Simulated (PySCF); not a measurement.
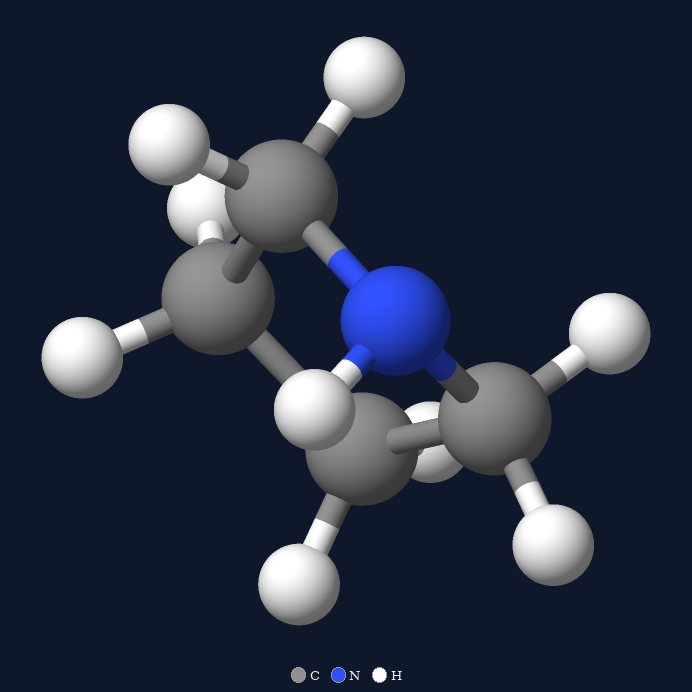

The picture comes from a calculation with PySCF.

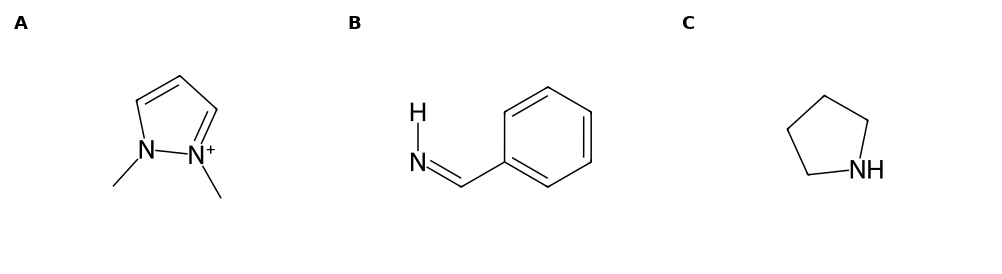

Question: Which structural formula matches the 3D model?

Answer: C, `C1CCNC1`.

Timing: 3 timed runs behind this (inputs of 14 to 16 atoms) took 40 s to 2.3 min of wall time each, on one thread (processor not recorded).
